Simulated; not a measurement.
Run report: Br, single-point calculation

The run: single-point calculation of Br (Cmce, 4 atoms in the cell). Method and program: DFT, revPBE0, plane waves (420 eV) with PAW, scalar-relativistic, no spin polarisation.

The geometry comes from this level: revPBE. Figures and captions count atoms from 1; the log counts them from 0 in places.

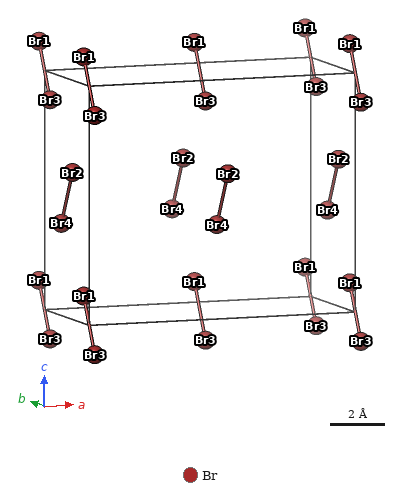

Figure 1. The structure (ball-and-stick view of the cell 2 times as large as that of the calculation, set on its symmetry axes, seen slightly off an axis; atoms are numbered from 1 in the order of the input). Near neighbours in the crystal (not all of them lie inside the picture): Br has 1 Br at 2.36 Å.

### Input file
```yaml
crystal:
  lattice:
    - [5.2854715086, -2.3584012907, 0.0]
    - [5.2854715086, 2.3584012907, 0.0]
    - [0.0, 0.0, 8.970200765]
  atoms:
    - { symbol: Br, position: [0.8766694324, 0.1233305676, 0.114394707] }
    - { symbol: Br, position: [0.6233305676, 0.3766694324, 0.614394707] }
    - { symbol: Br, position: [0.1233305676, 0.8766694324, 0.885605293] }
    - { symbol: Br, position: [0.3766694324, 0.6233305676, 0.385605293] }
hamiltonian:
  xc: revpbe0
  pseudopotentials:
    kind: paw
    paw:
      Br: "pseudopotentials/Br.paw"
basis:
  ecutwfc: 420
  fft_grid_basis: typed
kpoints:
  mp_grid: { grid: [4, 4, 2], shift: [0, 0, 0] }
magnetization:
  spin_polarized: false
scf:
  occupations: { method: fermi_dirac, width: 0.1 }
```

Machine: 4 threads of an x86-64 CPU, shared host.

### Log
```
Engine: dft, x86_64-unknown-linux-gnu
Pseudopotentials: kind: paw
Pseudopotential: Br, paw, valence charge 7, recommended cutoff 420 eV (normal), [file]
Functional definition: revPBE0
  parameter a = 0.25
  parameter kappa = 1.245
  parameter beta = 0.06672455060314922
  exchange = (1 - a)*pbe_x(kappa = kappa, mu = beta*pi^2/3) + a*exact_x
  correlation = pbe_c(beta = beta)
Crystal: 4 atoms, lattice volume = 223.632 Å³
Basis set: ecut = 420 eV, 4343 PW (Γ)
Bands: 18, of which v1, the nominal top of the filled ones, is band 14 counted from 1 (13 counted from 0)
Symmetry: 8 space group operations
Space group: Cmce (ITA 64), of the structure as read, at distance tolerance 6.1e-5 Å
k-points: 14 of 32
Non-local potential: Br, projectors of the file, l = 0: 2, l = 1: 2, l = 2: 2
PAW form: soft (Blöchl's): semilocal exchange-correlation on the pseudo side does not see the compensation charge
PAW frozen core: Br, regenerated for the run's functional, and the local potential with it (the file was generated under x = pbe(κ = 0.804, μ = 0.2195149727645171), c = pbe(β = 0.06672455060314922))
PAW one-centre angular grid: Br, 110 points (default); XC on 64 Gauss nodes
Initial density: superposition of atomic densities (neutral atoms: chi_scale 0, normalization atom), corrected by the library's trained network
Initial wavefunctions: pseudopotential atomic-orbital guess
Functional: x = revpbe(κ = 1.245, μ = 0.2195149727645171), c = pbe(β = 0.06672455060314922), warm-up for x = 0.75 revpbe(κ = 1.245, μ = 0.2195149727645171) + 0.25 exact, c = pbe(β = 0.06672455060314922)
SCF iter   1: F=—  HF=-11150.841831 eV  |F-HF|=—  |Δ(HF+E_count)|=         —  Δρ=1.60e-3  dr2=3.73e-3  ethr=1.77e-3  ⟨swp⟩=13.4  Hψ=1234  notcnv=1
preconditioner: auto → none  [insulator: Δε(μ)=1.605 eV  Ē_g=9.866 eV  σ=0.100 eV  W_gap=1.00  n_scr=26 (ndim 8)  ℏωp=13.1 eV  f_vac=0.317  D(μ)=0.00/eV (n_scr^D=0)]
SCF iter   2: F=—  HF=-11150.842874 eV  |F-HF|=—  |Δ(HF+E_count)|=   1.04e-3  Δρ=7.81e-4  dr2=7.21e-4  ethr=1.33e-5  ⟨swp⟩=3.2  Hψ=638  notcnv=0
iter 3 solved again at ethr=2.28e-7 eV; its pass at ethr=2.57e-6 eV (dr2=6.37e-5 eV) is discarded
SCF iter   3: F=-11150.843381 eV  HF=-11150.843393 eV  |F-HF|=1.22e-5  |Δ(HF+E_count)|=   5.18e-4  Δρ=1.37e-4  dr2=6.69e-5  ethr=2.28e-7  ⟨swp⟩=2.4  Hψ=999  notcnv=0
SCF 1 stopped early in 3 iterations: F = -11150.843381 eV  dr2 = 6.69e-5
  greatest PAW one-centre occupation: 0.924 electrons in one spin orbital (limit 2), on the Br atom at site 3 (counted from 0), in its partial waves of l = 0
Initial density: handed on by an earlier stage of this run
Initial wavefunctions: those handed on with the density
Functional: x = 0.75 revpbe(κ = 1.245, μ = 0.2195149727645171) + 0.25 exact, c = pbe(β = 0.06672455060314922)
Frozen-core exchange: fock
SCF iter   1: F=—  HF=-11153.056326 eV  |F-HF|=—  |Δ(HF+E_count)|=         —  Δρ=3.29e-3  dr2=1.48e-2  ethr=2.39e-6  ⟨swp⟩=9.0  Hψ=1321  notcnv=0
preconditioner: auto → none  [insulator: Δε(μ)=3.597 eV  Ē_g=10.352 eV  σ=0.100 eV  W_gap=1.00  n_scr=26 (ndim 8)  ℏωp=12.2 eV  f_vac=0.324  D(μ)=0.00/eV (n_scr^D=0)]
SCF iter   2: F=—  HF=-11153.051155 eV  |F-HF|=—  |Δ(HF+E_count)|=   5.17e-3  Δρ=1.43e-3  dr2=6.73e-3  ethr=2.39e-6  ⟨swp⟩=3.0  Hψ=644  notcnv=0
SCF iter   3: F=—  HF=-11153.071295 eV  |F-HF|=—  |Δ(HF+E_count)|=   2.01e-2  Δρ=6.46e-4  dr2=8.05e-4  ethr=2.39e-6  ⟨swp⟩=4.0  Hψ=668  notcnv=0
SCF iter   4: F=—  HF=-11153.072003 eV  |F-HF|=—  |Δ(HF+E_count)|=   7.08e-4  Δρ=1.82e-4  dr2=5.80e-5  ethr=2.12e-6  ⟨swp⟩=3.0  Hψ=478  notcnv=0
SCF iter   5: F=-11153.071994 eV  HF=-11153.071994 eV  |F-HF|=5.78e-9  |Δ(HF+E_count)|=   8.92e-6  Δρ=4.32e-5  dr2=1.02e-5  ethr=1.78e-7  ⟨swp⟩=2.1  Hψ=473  notcnv=0
SCF 2 stopped early in 5 iterations: F = -11153.071994 eV  dr2 = 1.02e-5
hybrid outer 1: dexx = +2.842e-2 eV, tail = 5.75e-5 eV
Frozen-core exchange: fock
SCF iter   1: F=—  HF=-11153.073210 eV  |F-HF|=—  |Δ(HF+E_count)|=         —  Δρ=4.11e-5  dr2=2.60e-6  ethr=1.03e-6  ⟨swp⟩=6.3  Hψ=770  notcnv=0
preconditioner: auto → none  [insulator: Δε(μ)=3.644 eV  Ē_g=10.369 eV  σ=0.100 eV  W_gap=1.00  n_scr=26 (ndim 8)  ℏωp=12.2 eV  f_vac=0.330  D(μ)=0.00/eV (n_scr^D=0)]
SCF iter   2: F=—  HF=-11153.073213 eV  |F-HF|=—  |Δ(HF+E_count)|=   2.45e-6  Δρ=1.76e-5  dr2=2.98e-7  ethr=7.27e-9  ⟨swp⟩=3.6  Hψ=636  notcnv=0  defer=1
SCF iter   3: F=-11153.073213 eV  HF=-11153.073213 eV  |F-HF|=5.29e-9  |Δ(HF+E_count)|=   4.33e-8  Δρ=6.70e-6  dr2=6.49e-8  ethr=9.53e-10  ⟨swp⟩=3.0  Hψ=495  notcnv=0  defer=8
SCF 3 converged in 3 iterations: F = -11153.073213 eV  dr2 = 6.49e-8
```

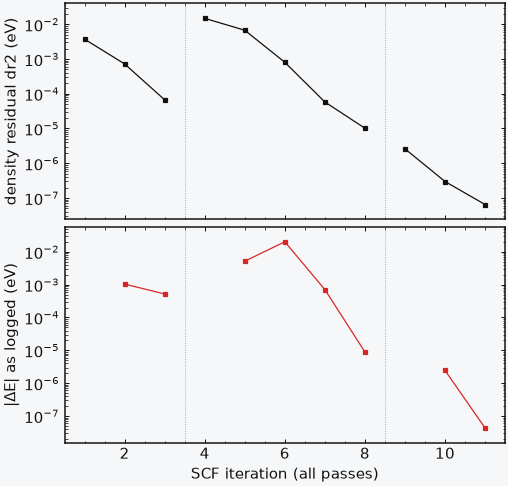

Figure 2. Convergence of the self-consistent field: density residual dr2 and size of the energy change against the SCF iteration. The run starts with a semilocal functional; after that each stretch between dotted lines is one SCF of the hybrid functional between two exact rebuilds of the exchange operator by the outer loop. Early passes are stopped at a loose threshold. The passes take 3, 5 and 3 iterations.

```
hybrid outer 2: dexx = +3.521e-6 eV, tail = 1.63e-7 eV, Δε = 1.71e-3 eV (about 8.32e-5 eV left of the loop's levels)
hybrid SCF converged: 2 outer / 8 inner (+3 warm-up), last move |dexx| = 3.52e-6 eV, tail = 1.63e-7 eV
Stability not checked: this state was not tested for a lower state beside it, because the functional holds exact exchange (a hybrid, or Hartree-Fock), whose exchange loop this test does not read (fock_operator; see scf.lower_state_search)
Free energy (F): -11153.073214 eV
Frozen-core exchange: fock
Harris-Foulkes:  -11153.073214 eV  (|F-HF|=5.29e-9)
Internal energy: -11153.073213 eV  (E = F + TS)
E sigma→0 (E₀):  -11153.073213 eV
Entropy (-TS):   -0.000000 eV (-0.000 meV/atom)
Fermi energy:    -1.178297 eV
--- Per-component energies (eV) ---
  E_band       = -243.679411
  E_kinetic    = 522.572674
  E_local      = -1434.743177  (includes V_loc(G=0)·N_el)
  E_nonlocal   = 277.837530
  E_hartree    = 443.739713
  E_xc         = -805.030734
  E_vxc        = -312.499066  (∫ρ·V_xc dr)
  E_exx        = -63.094060  (= α·E_x^exact, valence–valence)
  E_paw        = -9189.858812  (= ΣΔE_a)
  E_vpaw       = -58.138809  (= ΣTr[D̂ρ^β])
  E_aug_tail   = 0.000000  (compensation charges beyond the density's cutoff)
  E_ewald      = -902.972751
  E_core_change = -1.523597  (= ΣΔE_core)
  E_smearing   = -0.000000  (= −TS)
  E_closure    = -0.000000  (closes the sum)
  Σ components = -11153.073214   (vs F -11153.073214, Δ=-1.82e-12)
--- Band table (eV; the first three rows and the last of 14) ---
  k-point 0: bands = ["-19.5673", "-19.2493", "-16.9482", "-16.3293", "-7.5158", "-6.6220", "-5.5714", "-5.3985", "-5.1422", "-5.0416", "-3.9762", "-3.6723", "-3.1443", "-3.0566", "0.5878", "1.3390"]
  k-point 1: bands = ["-19.4231", "-19.4231", "-16.6288", "-16.6288", "-7.1411", "-7.1411", "-5.3878", "-5.3878", "-5.0579", "-5.0579", "-3.6802", "-3.6802", "-3.3346", "-3.3346", "0.8771", "0.8771"]
  k-point 2: bands = ["-19.4988", "-19.2716", "-16.8728", "-16.4392", "-7.5304", "-6.9503", "-5.4989", "-5.4727", "-5.2374", "-5.1887", "-3.7567", "-3.6183", "-3.2229", "-3.1893", "0.7824", "1.2994"]
  k-point 13: bands = ["-19.4197", "-19.4197", "-16.6270", "-16.6270", "-7.1389", "-7.1389", "-5.5288", "-5.5288", "-5.0670", "-5.0670", "-3.6822", "-3.6822", "-3.3906", "-3.3906", "0.8980", "0.8980"]
  guard bands above this table: 2 of the run's 18 bands. The solve was not asked for them (output.publish_guard_bands: true or output.eigenvalues: true publishes all)
```

### Results in brief

- outcome: converged
- space group (tolerance 0.01 Å): Cmce (64)
- electrons treated: 28
- free energy: −11153.0732 eV
- Fermi energy: −1.178 eV
- wall time: 13 s (CPU time 47 s)
- peak memory: 3.2 GiB
